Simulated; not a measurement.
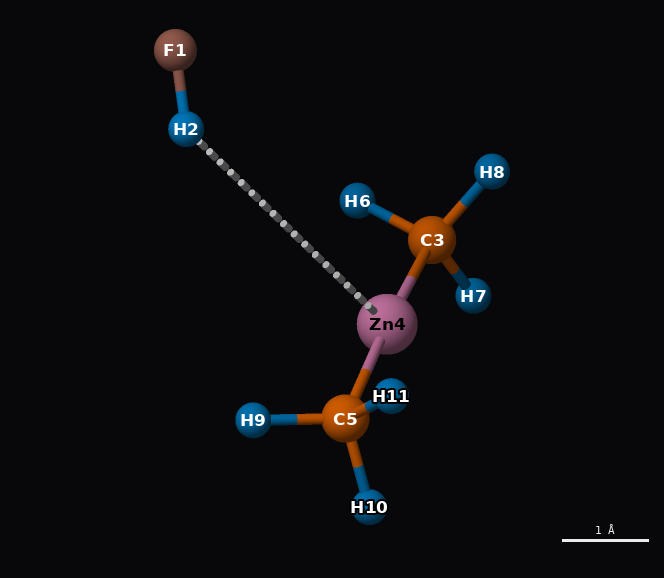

Two molecules or ions; the broken line marks their closest contact (measured against van der Waals radii). Geometry: a pair of rigid molecules at a changed separation. Program: an electronic-structure code.

Question: Which two species are they?

Answer: HF and C2H6Zn (`F.[CH3][Zn][CH3]`).

Question: How long is the contact?

Answer: H2···Zn4 is 5.47 Å.

Give the counterpoise-corrected interaction energy (kJ/mol, monomers kept as in the pair) with ωB97M-V/def2-TZVPPD.

```csv
level,interaction energy (kJ/mol)
ωB97M-V/def2-TZVPPD,−1.1
```

Time and hardware: 3 timed runs behind this (wB97M-V/def2-TZVPPD) needed 2.2 to 3.9 s of wall time each, on one NVIDIA H100 GPU, with 2 threads (processor not recorded). Some shared GPUs; development build.
